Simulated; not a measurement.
# MoTeS: electron bands

A single layer of MoTeS with a hexagonal cell, 3.5 Å from its lowest to its highest nuclei, with a = 3.321 Å in the plane. The bands below were calculated with the PBE functional and spin–orbit coupling (a plane-wave cutoff of 420 eV and 9 × 9 × 1 k-points). Dots are the computed points. Zero is the top of the valence band.

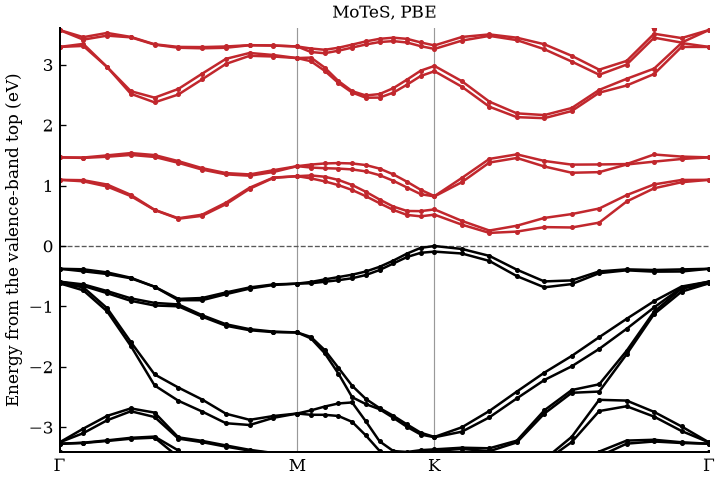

On the lines shown, the highest filled state is at K, the lowest empty one between K and Γ (about 20 % of the way from K). That makes an indirect gap of 0.22 eV. Vertical transitions start at 0.38 eV, between K and Γ (about 20 % of the way from K). PBE as a rule gives too small a gap, so the measured one is probably larger.

| point | highest filled (eV) | lowest empty (eV) | difference (eV) |
| --- | --- | --- | --- |
| Γ | −0.38 | 1.09 | 1.47 |
| M | −0.62 | 1.16 | 1.78 |
| K | 0.00 | 0.52 | 0.52 |

The run (SCF and bands, PBE, spin-orbit, TeMoS, 3 atoms, k-mesh 9×9×1, cutoff 420 eV) took 33 s on 4 threads of Arm Neoverse V1, shared host.
